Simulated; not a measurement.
**Mg32O32H: geometry relaxation (part 1 of 2)**

The run: geometry relaxation of Mg32O32H (defect cell, 65 atoms in the cell). Method and program: DFT, PBEsol, PAW, plane waves.

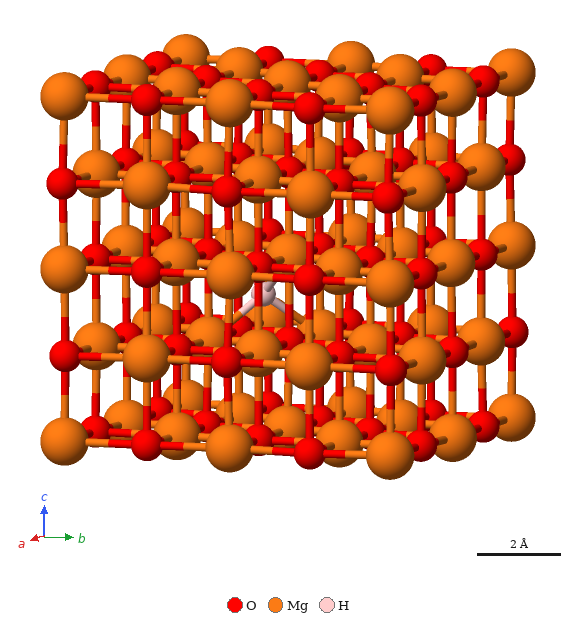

**Figure 1.** The structure as given in the input (ball-and-stick view of the cell of the calculation, seen slightly off an axis). An atom can appear more than once, as a periodic image.

The input
```yaml
crystal:
  lattice:
    - [8.428808, 0.000000, 0.000000]
    - [0.000000, 8.428808, 0.000000]
    - [0.000000, 0.000000, 8.428808]
  atoms:
    - { symbol: O, position: [0.244992, 0.001588, 0.001938] }
    - { symbol: O, position: [0.252880, 0.998918, 0.501117] }
    - { symbol: O, position: [0.250626, 0.500502, 0.998140] }
    - { symbol: O, position: [0.250447, 0.501412, 0.498402], spin: 0.111 }
    - { symbol: O, position: [0.750860, 0.998522, 0.002210] }
    - { symbol: O, position: [0.748513, 0.999008, 0.501096] }
    - { symbol: O, position: [0.748718, 0.499759, 0.997693] }
    - { symbol: O, position: [0.751851, 0.499843, 0.499788] }
    - { symbol: O, position: [0.996945, 0.249257, 0.000443] }
    - { symbol: O, position: [0.998053, 0.249273, 0.502399] }
    - { symbol: O, position: [0.000296, 0.750370, 0.997130] }
    - { symbol: O, position: [0.999310, 0.749280, 0.499885] }
    - { symbol: O, position: [0.501163, 0.246571, 0.000436] }
    - { symbol: O, position: [0.501262, 0.252659, 0.500360], spin: 0.111 }
    - { symbol: O, position: [0.501668, 0.748660, 0.000008] }
    - { symbol: O, position: [0.500125, 0.748704, 0.498117] }
    - { symbol: O, position: [0.995197, 0.997758, 0.248009] }
    - { symbol: O, position: [0.004506, 0.992073, 0.748357] }
    - { symbol: O, position: [0.001817, 0.496912, 0.251924] }
    - { symbol: O, position: [0.003602, 0.499245, 0.746077] }
    - { symbol: O, position: [0.500049, 0.002019, 0.246182] }
    - { symbol: O, position: [0.497815, 0.997608, 0.751314] }
    - { symbol: O, position: [0.500105, 0.501075, 0.253571], spin: 0.111 }
    - { symbol: O, position: [0.498313, 0.498510, 0.746241] }
    - { symbol: O, position: [0.253569, 0.252327, 0.251654], spin: 0.111 }
    - { symbol: O, position: [0.247986, 0.249491, 0.749970] }
    - { symbol: O, position: [0.249013, 0.748852, 0.251165] }
    - { symbol: O, position: [0.250251, 0.746657, 0.755964] }
    - { symbol: O, position: [0.752630, 0.250519, 0.250448] }
    - { symbol: O, position: [0.751307, 0.247594, 0.749873] }
    - { symbol: O, position: [0.751653, 0.749029, 0.250352] }
    - { symbol: O, position: [0.750971, 0.747988, 0.749582] }
    - { symbol: Mg, position: [0.995816, 0.995241, 0.000276] }
    - { symbol: Mg, position: [0.003976, 0.998115, 0.500451] }
    - { symbol: Mg, position: [0.000530, 0.504037, 0.002018] }
    - { symbol: Mg, position: [0.001776, 0.507257, 0.503852] }
    - { symbol: Mg, position: [0.501613, 0.003068, 0.997838] }
    - { symbol: Mg, position: [0.500499, 0.997811, 0.503998] }
    - { symbol: Mg, position: [0.500954, 0.494828, 0.000951] }
    - { symbol: Mg, position: [0.499441, 0.500424, 0.499763], spin: 0.111 }
    - { symbol: Mg, position: [0.250596, 0.254174, 0.001273] }
    - { symbol: Mg, position: [0.247621, 0.249393, 0.499227], spin: 0.111 }
    - { symbol: Mg, position: [0.252680, 0.749283, 0.002055] }
    - { symbol: Mg, position: [0.247986, 0.748815, 0.500631] }
    - { symbol: Mg, position: [0.753805, 0.250487, 0.999780] }
    - { symbol: Mg, position: [0.752505, 0.247074, 0.503709] }
    - { symbol: Mg, position: [0.750442, 0.747830, 0.998834] }
    - { symbol: Mg, position: [0.751661, 0.747449, 0.498095] }
    - { symbol: Mg, position: [0.254817, 0.998182, 0.249928] }
    - { symbol: Mg, position: [0.250303, 0.997953, 0.754735] }
    - { symbol: Mg, position: [0.248599, 0.502131, 0.252825], spin: 0.111 }
    - { symbol: Mg, position: [0.253398, 0.496385, 0.754041] }
    - { symbol: Mg, position: [0.748511, 0.001506, 0.249509] }
    - { symbol: Mg, position: [0.753431, 0.003396, 0.749676] }
    - { symbol: Mg, position: [0.749020, 0.499432, 0.249961] }
    - { symbol: Mg, position: [0.749873, 0.498647, 0.752788] }
    - { symbol: Mg, position: [0.999577, 0.249256, 0.252168] }
    - { symbol: Mg, position: [0.999249, 0.249509, 0.753585] }
    - { symbol: Mg, position: [0.998744, 0.747757, 0.249411] }
    - { symbol: Mg, position: [0.995617, 0.750836, 0.747621] }
    - { symbol: Mg, position: [0.500320, 0.253480, 0.249422], spin: 0.111 }
    - { symbol: Mg, position: [0.500914, 0.251769, 0.754692] }
    - { symbol: Mg, position: [0.498034, 0.750439, 0.249682] }
    - { symbol: Mg, position: [0.498356, 0.755567, 0.748138] }
    - { symbol: H, position: [0.378636, 0.376091, 0.374852], spin: 0.111 }
  symmetry: { detect: false }
kpoints:
  mp_grid: { grid: [1, 1, 1], shift: [0.25, 0.25, 0.25] }
hamiltonian:
  xc: pbesol
magnetization:
  spin_polarized: true
scf:
  occupations: { method: fermi_dirac, width: 0.01 }
relax:
  f_tol: 0.03
  max_steps: 80
  escape_saddle: false
  adjacent_minimum: "off"
output:
  forces: true
  eigenvalues: true
  populations: true
  write_density: true
  write_potential: true
  elf: true
  volumetric_format: npy
```

Run on 1 × NVIDIA H100 80GB HBM3, 4 threads of AMD EPYC, 62 GiB of memory available, shared host.

Command:
```bash
dft run in.yaml --threads 4 --pin off --max-ram 58900MiB --runs-dir r --events-out ev --progress --plain --backend cuda --devices 0, --max-vram 37GiB
```

The program's output
```
Pseudopotentials: kind: paw
Functional definition: PBEsol
  exchange = pbesol_x
  correlation = pbesol_c
Crystal: 65 atoms, lattice volume = 598.823 Å³
Basis set: ecut = 420 eV, 11753 PW (Γ), exchange–correlation on 120×120×120 points (8 copies of the dense FFT grid, shifted against one another)
Bands: 322, of which v1, the nominal top of the filled ones, is band 257 counted from 1 (256 counted from 0)
Symmetry: 1 space group operations
k-points: 1
Non-local potential: O, projectors of the file, l = 0: 2, l = 1: 2, l = 2: 1
Non-local potential: Mg, projectors of the file, l = 0: 3, l = 1: 2, l = 2: 1
Non-local potential: H, projectors of the file, l = 0: 2, l = 1: 1
PAW form: soft (Blöchl's): semilocal exchange-correlation on the pseudo side does not see the compensation charge
PAW frozen core: O, regenerated for the run's functional, and the local potential with it (the file was generated under x = pbe(κ = 0.804, μ = 0.2195149727645171), c = pbe(β = 0.06672455060314922))
PAW frozen core: Mg, regenerated for the run's functional, and the local potential with it (the file was generated under x = pbe(κ = 0.804, μ = 0.2195149727645171), c = pbe(β = 0.06672455060314922))
PAW one-centre angular grid: O, 110 points (default); XC on 64 Gauss nodes
PAW one-centre angular grid: Mg, 110 points (default); XC on 64 Gauss nodes
PAW one-centre angular grid: H, 110 points (default); XC on 64 Gauss nodes
Initial density: superposition of atomic densities (chi_scale 0.1, normalization cell, long waves kept (reshape's long-wave potential 0.03 eV rms))
Starting moments: Σ|m| = 0.999 μB on 9 of 65 sites
Initial wavefunctions: pseudopotential atomic-orbital guess
Functional: x = pbesol(κ = 0.804, μ = 0.12345679012345678), c = pbesol(β = 0.046)
SCF iter   1: F=—  HF=-79240.987271 eV  |F-HF|=—  |Δ(HF+E_count)|=         —  Δρ=3.79e-2 (↑3.66e-2 ↓3.79e-2)  dr2=1.66e1  dr2_m=2.96e-1  M=1.000 μB ∫|m|=1.042 μB  β_m=0.30  ethr=3.10e-3  ⟨swp⟩=6.0  Hψ=2768  notcnv=0  defer=19
preconditioner: auto → Resta (q_TF=auto, 2.659 Å⁻¹)  ε∞=3.4  [insulator: Δε(μ)=0.250 eV  Ē_g=15.576 eV  σ=0.010 eV  W_gap=1.00  n_scr=178 (ndim 8)  ℏωp=24.3 eV  f_vac=0.000  D(μ)=0.00/eV (n_scr^D=0)  ε∞_Penn≈3.4]
spin=Collinear: Resta preconditioning applied to the charge; magnetization (m = ρ↑ − ρ↓) channel mixes plain (no charge-response kernel on spin).
SCF iter   2: F=—  HF=-79239.144508 eV  |F-HF|=—  |Δ(HF+E_count)|=    1.84e0  Δρ=2.60e-2 (↑2.52e-2 ↓2.60e-2)  dr2=8.32e0  dr2_m=1.69e-1  M=1.000 μB ∫|m|=1.048 μB  β_m=0.30  ethr=3.10e-3  ⟨swp⟩=2.0  Hψ=751  notcnv=0  defer=122
SCF iter   3: F=—  HF=-79238.840211 eV  |F-HF|=—  |Δ(HF+E_count)|=   3.04e-1  Δρ=6.87e-3 (↑6.71e-3 ↓6.87e-3)  dr2=5.50e-1  dr2_m=9.23e-2  M=1.000 μB ∫|m|=1.050 μB  β_m=0.30  ethr=1.62e-3  ⟨swp⟩=2.0  Hψ=1024  notcnv=0  defer=122
SCF iter   4: F=—  HF=-79238.866981 eV  |F-HF|=—  |Δ(HF+E_count)|=   2.68e-2  Δρ=3.87e-3 (↑3.73e-3 ↓3.87e-3)  dr2=5.23e-2  dr2_m=4.94e-2  M=1.000 μB ∫|m|=1.056 μB  β_m=0.30  ethr=1.07e-4  ⟨swp⟩=2.5  Hψ=1105  notcnv=0  defer=122
SCF iter   5: F=—  HF=-79238.886994 eV  |F-HF|=—  |Δ(HF+E_count)|=   2.00e-2  Δρ=2.68e-3 (↑2.53e-3 ↓2.68e-3)  dr2=1.88e-2  dr2_m=2.76e-2  M=1.000 μB ∫|m|=1.060 μB  β_m=0.30  ethr=1.02e-5  ⟨swp⟩=2.5  Hψ=1045  notcnv=0  defer=122
SCF iter   6: F=—  HF=-79238.908966 eV  |F-HF|=—  |Δ(HF+E_count)|=   2.20e-2  Δρ=1.75e-3 (↑1.72e-3 ↓1.75e-3)  dr2=6.65e-4  dr2_m=1.61e-2  M=1.000 μB ∫|m|=1.064 μB  β_m=0.30  ethr=3.66e-6  ⟨swp⟩=2.5  Hψ=1045  notcnv=0  defer=122
SCF iter   7: F=—  HF=-79238.911233 eV  |F-HF|=—  |Δ(HF+E_count)|=   2.27e-3  Δρ=1.29e-3 (↑1.29e-3 ↓1.29e-3)  dr2=2.08e-4  dr2_m=9.03e-3  M=1.000 μB ∫|m|=1.067 μB  β_m=0.30  ethr=1.30e-7  ⟨swp⟩=3.0  Hψ=1345  notcnv=0  defer=122
Mixer restart at iter 7: flushing history
spin-set hold released at iteration 7 (site moments contracting): the magnetisation degrees of freedom join the quasi-Newton model from the next iteration; the mixer history was flushed
SCF iter   8: F=—  HF=-79238.915735 eV  |F-HF|=—  |Δ(HF+E_count)|=   4.50e-3  Δρ=9.74e-4 (↑9.65e-4 ↓9.74e-4)  dr2=1.63e-4  dr2_m=5.07e-3  M=1.000 μB ∫|m|=1.069 μB  β_m=0.65  ethr=4.05e-8  ⟨swp⟩=3.0  Hψ=1135  notcnv=0  defer=122
SCF iter   9: F=—  HF=-79238.922151 eV  |F-HF|=—  |Δ(HF+E_count)|=   6.42e-3  Δρ=1.01e-4 (↑8.36e-5 ↓1.01e-4)  dr2=4.83e-5  dr2_m=3.44e-5  M=1.000 μB ∫|m|=1.075 μB  β_m=0.75  ethr=3.17e-8  ⟨swp⟩=4.0  Hψ=1273  notcnv=0  defer=122
SCF iter  10: F=—  HF=-79238.922189 eV  |F-HF|=—  |Δ(HF+E_count)|=   3.78e-5  Δρ=3.44e-5 (↑2.67e-5 ↓3.44e-5)  dr2=1.32e-5  dr2_m=1.65e-6  M=1.000 μB ∫|m|=1.075 μB  β_m=0.74  ethr=4.39e-9  ⟨swp⟩=17.5  Hψ=6561  notcnv=0
SCF iter  11: F=-79238.922186 eV  HF=-79238.922187 eV  |F-HF|=1.11e-6  |Δ(HF+E_count)|=   1.26e-6  Δρ=1.42e-5 (↑1.42e-5 ↓8.97e-6)  dr2=1.73e-6  dr2_m=1.03e-7  M=1.000 μB ∫|m|=1.075 μB  ethr=2.57e-9  ⟨swp⟩=10.0  Hψ=4843  notcnv=0
SCF 1 converged in 11 iterations: F = -79238.922186 eV  dr2 = 1.73e-6
  greatest PAW one-centre occupation: 1.000 electrons in one spin orbital (limit 2), on the Mg atom at site 39 (counted from 0), in its partial waves of l = 0
relax step   1: F+E_penalty+E_count = -79238.92218626 eV  Δ(F+E_penalty+E_count) = +0.000e0 eV  max|allowed force component| = 1.446e0 eV/Å  Δτ_max = 0.0000 Å  (11 SCF iters, dr2 threshold 2.25e-5 eV, accepted)
Initial density: handed on by an earlier stage of this run
Starting moments: Σ|m| = 0.999 μB on 9 of 65 sites; this step starts from the density that it was given
Initial wavefunctions: those handed on with the density
iter 1 solved again at ethr=9.79e-6 eV; its pass at ethr=3.10e-3 eV (dr2=5.02e-2 eV) is discarded
SCF iter   1: F=—  HF=-79239.488867 eV  |F-HF|=—  |Δ(HF+E_count)|=         —  Δρ=2.47e-3 (↑2.32e-3 ↓2.47e-3)  dr2=5.03e-2  dr2_m=5.23e-3  M=1.000 μB ∫|m|=1.080 μB  β_m=0.30  ethr=9.79e-6  ⟨swp⟩=2.0  Hψ=1931  notcnv=0  defer=122
preconditioner: auto → Resta (q_TF=auto, 2.659 Å⁻¹)  ε∞=3.4  [insulator: Δε(μ)=1.317 eV  Ē_g=15.757 eV  σ=0.010 eV  W_gap=1.00  n_scr=178 (ndim 8)  ℏωp=24.3 eV  f_vac=0.000  D(μ)=0.00/eV (n_scr^D=0)  ε∞_Penn≈3.4]
spin=Collinear: Resta preconditioning applied to the charge; magnetization (m = ρ↑ − ρ↓) channel mixes plain (no charge-response kernel on spin).
SCF iter   2: F=—  HF=-79239.486593 eV  |F-HF|=—  |Δ(HF+E_count)|=   2.27e-3  Δρ=1.78e-3 (↑1.68e-3 ↓1.78e-3)  dr2=2.61e-2  dr2_m=2.76e-3  M=1.000 μB ∫|m|=1.081 μB  β_m=0.65  ethr=9.79e-6  ⟨swp⟩=2.0  Hψ=531  notcnv=0  defer=122
SCF iter   3: F=—  HF=-79239.485829 eV  |F-HF|=—  |Δ(HF+E_count)|=   7.64e-4  Δρ=1.78e-4 (↑1.62e-4 ↓1.78e-4)  dr2=4.33e-4  dr2_m=1.71e-5  M=1.000 μB ∫|m|=1.083 μB  β_m=0.63  ethr=5.09e-6  ⟨swp⟩=2.0  Hψ=976  notcnv=0  defer=122
iter 4 did not close the SCF: its close was put off for a magnetic moment that had not settled (scf_convergence_deferred on its scf_iter line)
SCF iter   4: F=-79239.485844 eV  HF=-79239.485859 eV  |F-HF|=1.46e-5  |Δ(HF+E_count)|=   2.98e-5  Δρ=6.88e-5 (↑6.88e-5 ↓6.79e-5)  dr2=7.03e-5  dr2_m=4.21e-6  M=1.000 μB ∫|m|=1.084 μB  β_m=0.77  ethr=1.95e-8  ⟨swp⟩=14.0  Hψ=6423  notcnv=0
SCF iter   5: F=-79239.485865 eV  HF=-79239.485869 eV  |F-HF|=4.45e-6  |Δ(HF+E_count)|=   1.02e-5  Δρ=2.31e-5 (↑2.25e-5 ↓2.31e-5)  dr2=8.74e-6  dr2_m=3.93e-7  M=1.000 μB ∫|m|=1.084 μB  ethr=1.37e-8  ⟨swp⟩=12.0  Hψ=6024  notcnv=0
SCF 2 converged in 5 iterations: F = -79239.485865 eV  dr2 = 8.74e-6
  greatest PAW one-centre occupation: 1.000 electrons in one spin orbital (limit 2), on the Mg atom at site 35 (counted from 0), in its partial waves of l = 0
relax step   2: F+E_penalty+E_count = -79239.48586475 eV  Δ(F+E_penalty+E_count) = -5.637e-1 eV  max|allowed force component| = 6.836e-1 eV/Å  Δτ_max = 0.0755 Å  (5 SCF iters, dr2 threshold 1.00e-4 eV, accepted)
SCF iter   1: F=—  HF=-79239.848837 eV  |F-HF|=—  |Δ(HF+E_count)|=         —  Δρ=3.54e-3 (↑2.88e-3 ↓3.54e-3)  dr2=1.94e-1  dr2_m=8.84e-3  M=1.000 μB ∫|m|=1.092 μB  β_m=0.30  ethr=1.34e-4  ⟨swp⟩=4.5  Hψ=1445  notcnv=0  defer=122
preconditioner: auto → Resta (q_TF=auto, 2.659 Å⁻¹)  ε∞=3.4  [insulator: Δε(μ)=1.289 eV  Ē_g=15.760 eV  σ=0.010 eV  W_gap=1.00  n_scr=178 (ndim 8)  ℏωp=24.3 eV  f_vac=0.000  D(μ)=0.00/eV (n_scr^D=0)  ε∞_Penn≈3.4]
spin=Collinear: Resta preconditioning applied to the charge; magnetization (m = ρ↑ − ρ↓) channel mixes plain (no charge-response kernel on spin).
SCF iter   2: F=—  HF=-79239.822024 eV  |F-HF|=—  |Δ(HF+E_count)|=   2.68e-2  Δρ=2.52e-3 (↑2.05e-3 ↓2.52e-3)  dr2=9.88e-2  dr2_m=4.43e-3  M=1.000 μB ∫|m|=1.091 μB  β_m=0.65  ethr=3.79e-5  ⟨swp⟩=2.0  Hψ=752  notcnv=0  defer=122
SCF iter   3: F=—  HF=-79239.797795 eV  |F-HF|=—  |Δ(HF+E_count)|=   2.42e-2  Δρ=4.07e-4 (↑3.93e-4 ↓4.07e-4)  dr2=2.75e-3  dr2_m=4.54e-5  M=1.000 μB ∫|m|=1.093 μB  β_m=0.60  ethr=1.93e-5  ⟨swp⟩=3.0  Hψ=983  notcnv=0  defer=122
SCF iter   4: F=—  HF=-79239.797827 eV  |F-HF|=—  |Δ(HF+E_count)|=   3.21e-5  Δρ=1.57e-4 (↑1.26e-4 ↓1.57e-4)  dr2=2.72e-4  dr2_m=1.86e-5  M=1.000 μB ∫|m|=1.093 μB  β_m=0.78  ethr=5.36e-7  ⟨swp⟩=2.0  Hψ=881  notcnv=0  defer=122
SCF iter   5: F=—  HF=-79239.797882 eV  |F-HF|=—  |Δ(HF+E_count)|=   5.46e-5  Δρ=5.09e-5 (↑4.28e-5 ↓5.09e-5)  dr2=3.64e-5  dr2_m=9.14e-7  M=1.000 μB ∫|m|=1.094 μB  β_m=0.70  ethr=5.30e-8  ⟨swp⟩=2.0  Hψ=971  notcnv=0  defer=122
SCF iter   6: F=-79239.797874 eV  HF=-79239.797877 eV  |F-HF|=2.45e-6  |Δ(HF+E_count)|=   5.51e-6  Δρ=1.74e-5 (↑1.74e-5 ↓1.51e-5)  dr2=4.10e-6  dr2_m=1.31e-7  M=1.000 μB ∫|m|=1.094 μB  ethr=5.69e-9  ⟨swp⟩=15.5  Hψ=5956  notcnv=0
SCF 3 converged in 6 iterations: F = -79239.797874 eV  dr2 = 4.10e-6
relax step   3: F+E_penalty+E_count = -79239.79787410 eV  Δ(F+E_penalty+E_count) = -3.120e-1 eV  max|allowed force component| = 1.016e-1 eV/Å  Δτ_max = 0.0681 Å  (6 SCF iters, dr2 threshold 2.92e-5 eV, accepted)
SCF iter   1: F=—  HF=-79239.800615 eV  |F-HF|=—  |Δ(HF+E_count)|=         —  Δρ=5.40e-4 (↑3.21e-4 ↓5.40e-4)  dr2=2.73e-3  dr2_m=1.64e-4  M=1.000 μB ∫|m|=1.094 μB  β_m=0.30  ethr=5.15e-6  ⟨swp⟩=3.0  Hψ=1225  notcnv=0  defer=122
preconditioner: auto → Resta (q_TF=auto, 2.659 Å⁻¹)  ε∞=3.4  [insulator: Δε(μ)=1.256 eV  Ē_g=15.757 eV  σ=0.010 eV  W_gap=1.00  n_scr=178 (ndim 8)  ℏωp=24.3 eV  f_vac=0.000  D(μ)=0.00/eV (n_scr^D=0)  ε∞_Penn≈3.4]
spin=Collinear: Resta preconditioning applied to the charge; magnetization (m = ρ↑ − ρ↓) channel mixes plain (no charge-response kernel on spin).
SCF iter   2: F=—  HF=-79239.800360 eV  |F-HF|=—  |Δ(HF+E_count)|=   2.56e-4  Δρ=3.81e-4 (↑2.27e-4 ↓3.81e-4)  dr2=1.34e-3  dr2_m=8.02e-5  M=1.000 μB ∫|m|=1.094 μB  β_m=0.65  ethr=5.31e-7  ⟨swp⟩=1.5  Hψ=743  notcnv=0  defer=122
SCF iter   3: F=—  HF=-79239.801474 eV  |F-HF|=—  |Δ(HF+E_count)|=   1.11e-3  Δρ=3.29e-5 (↑3.29e-5 ↓3.28e-5)  dr2=1.55e-5  dr2_m=2.04e-7  M=1.000 μB ∫|m|=1.095 μB  β_m=0.64  ethr=2.61e-7  ⟨swp⟩=2.0  Hψ=1008  notcnv=0  defer=122
SCF iter   4: F=—  HF=-79239.801702 eV  |F-HF|=—  |Δ(HF+E_count)|=   2.28e-4  Δρ=1.34e-5 (↑1.29e-5 ↓1.34e-5)  dr2=1.94e-6  dr2_m=4.17e-8  M=1.000 μB ∫|m|=1.095 μB  β_m=0.74  ethr=3.03e-9  ⟨swp⟩=2.0  Hψ=971  notcnv=0  defer=122
SCF iter   5: F=—  HF=-79239.801703 eV  |F-HF|=—  |Δ(HF+E_count)|=   7.63e-7  Δρ=4.25e-6 (↑3.97e-6 ↓4.25e-6)  dr2=2.90e-7  dr2_m=2.63e-9  M=1.000 μB ∫|m|=1.095 μB  β_m=0.70  ethr=3.77e-10  ⟨swp⟩=2.0  Hψ=1002  notcnv=0  defer=122
SCF iter   6: F=-79239.801703 eV  HF=-79239.801703 eV  |F-HF|=2.05e-8  |Δ(HF+E_count)|=   2.71e-9  Δρ=1.38e-6 (↑1.29e-6 ↓1.38e-6)  dr2=3.42e-8  dr2_m=1.69e-10  M=1.000 μB ∫|m|=1.095 μB  ethr=1.95e-11  ⟨swp⟩=14.5  Hψ=5717  notcnv=0
SCF 4 converged in 6 iterations: F = -79239.801703 eV  dr2 = 3.42e-8
relax step   4: F+E_penalty+E_count = -79239.80170322 eV  Δ(F+E_penalty+E_count) = -3.829e-3 eV  max|allowed force component| = 1.978e-2 eV/Å  Δτ_max = 0.0127 Å  (6 SCF iters, accepted)
```

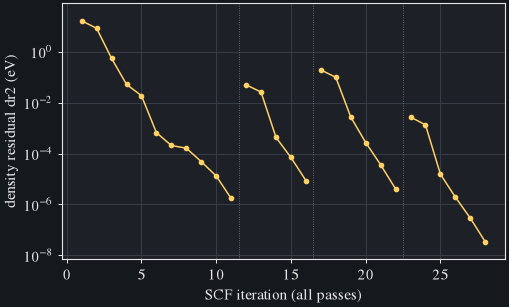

**Figure 2.** Convergence of the self-consistent field: density residual dr2 against the SCF iteration. The dotted lines part the SCF passes of the relaxation: geometry steps, rejected trials and re-solves on a re-selected basis. The passes take 11, 5, 6 and 6 iterations.

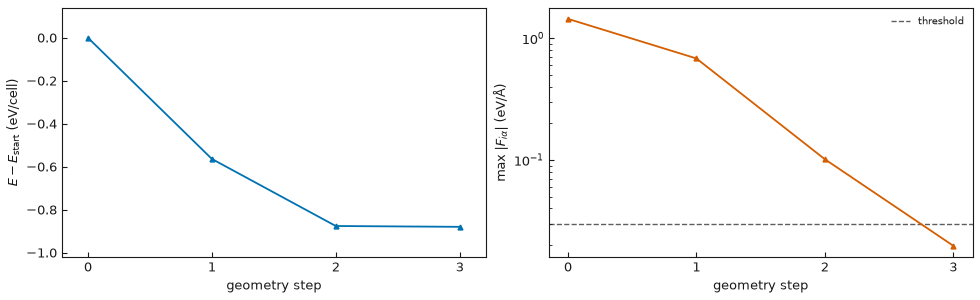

**Figure 3.** Progress of the relaxation, step by step (the first geometry is step 0 here and step 1 in the log).

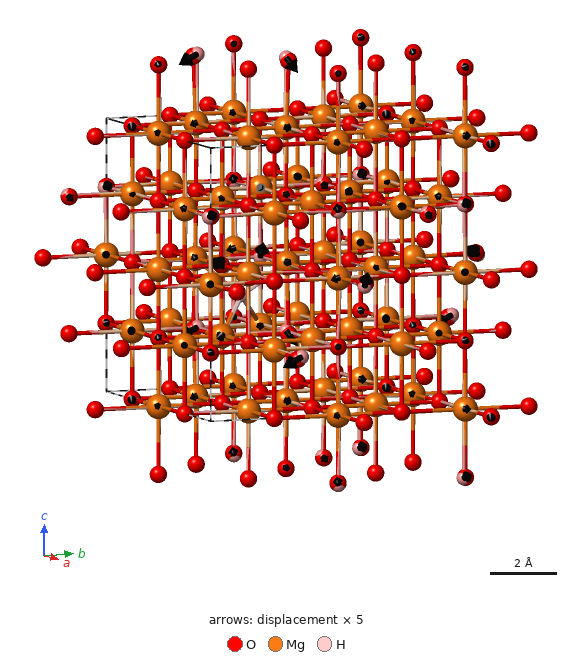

**Figure 4.** Start (faint) and end (solid) with the displacements as black arrows, magnified 5 times (ball-and-stick view of the cell of the calculation, with bonded neighbours outside it, seen slightly off an axis). After 3 geometry steps the energy has fallen by 0.880 eV per cell of the calculation. Largest force component: 1.4 eV/Å at the start, 0.02 eV/Å at the end. O25 moves most: 0.15 Å. By element the largest moves are O 0.15 Å, Mg 0.06 Å, H 0.03 Å. The lattice vectors keep their values. Among the contacts that change: O4–Mg51 2.070 → 2.193 Å, O23–Mg40 2.075 → 2.195 Å, O25–Mg61 2.080 → 2.196 Å, O23–Mg61 2.087 → 2.194 Å. Among the angles that change: Mg36–O4–Mg44 88.1° → 93.0°, Mg60–O28–Mg64 175.3° → 179.6°, Mg38–O14–Mg46 88.9° → 93.0°. (Atoms are counted from 1 in the order of the input.)

Cost: the PBEsol relaxation behind this (65 atoms in its input) took 5.6 s of wall time on one NVIDIA H100 GPU, with 4 threads of AMD EPYC 7R13. The machine was shared, so the time is rough. The program was a development build.
